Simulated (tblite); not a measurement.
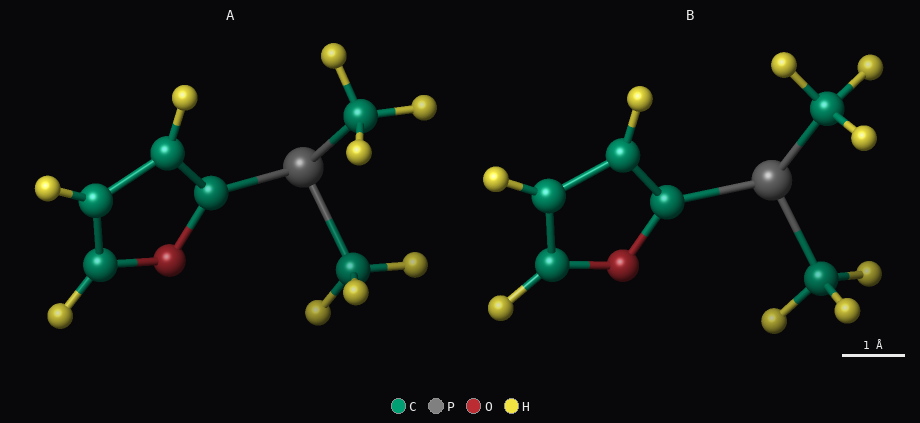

Two geometries of C6H9OP, drawn at one scale. One is the start of a relaxation, the other its converged end. The picture is a ball-and-stick view, seen at a tilt.

These are results of GFN2-xTB geometry optimisation, gas phase (tblite), not measurements. 

### Which geometry has the lower energy?

Structure A is the relaxed one. Over 79 geometry steps the energy falls by 1.275 eV. The largest move after the best rigid fit is that of an H atom, 0.77 Å. Largest moves by element: H 0.77 Å, P 0.48 Å, C 0.20 Å, O 0.16 Å. Among the contacts that change: C–H 1.142 → 1.088 Å, C–O 1.291 → 1.342 Å, C–P 1.814 → 1.852 Å, C–O 1.317 → 1.351 Å. Bond angles that change, for instance: C–P–C 117.4° → 98.7°, C–P–C 113.3° → 97.8°, O–C–H 129.1° → 117.3°. Cost: 0.82 s on 1 thread of Arm Neoverse N1, with other jobs on the host.
